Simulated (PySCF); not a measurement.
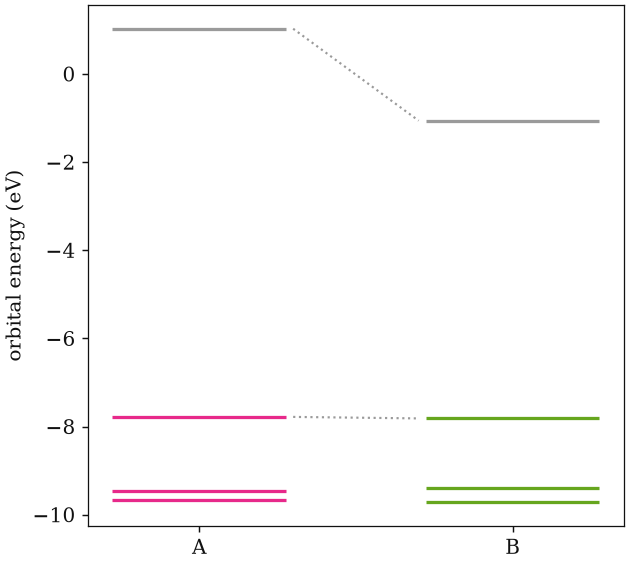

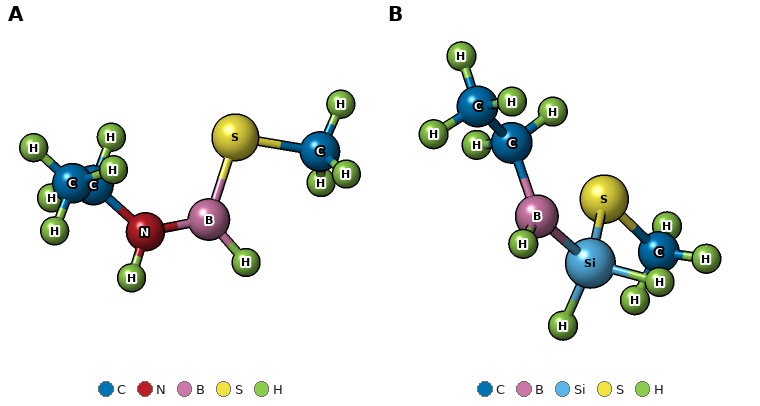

Related molecules: A is C₃H₁₀BNS, SMILES CCNBSC; B is C₃H₁₁BSSi, SMILES CCB[SiH2]SC. Frontier orbital energies, CAM-B3LYP/def2-SVPD with PySCF 2.14.0, at a GFN2-xTB geometry (no frequency check); drawn are at most three filled levels and, in grey, the LUMO with any level within 0.03 eV of it; dotted lines join the HOMOs and the LUMOs.

What does the change do to the frontier levels?

From A to B the HOMO hardly moves and the LUMO falls by 2.09 eV, so the separation goes from 8.81 to 6.76 eV.

Limits of at least one run: empty levels above zero depend strongly on the basis; one conformer of a flexible molecule; the tight-binding geometry is rougher than a DFT one and adds to the error.

Timing: two timed runs behind this (TDDFT CAM-B3LYP/def2-SVPD; inputs of 16 to 17 atoms) needed 76 s of wall time each, on one thread of Arm Neoverse N1. The hosts were shared with other jobs.
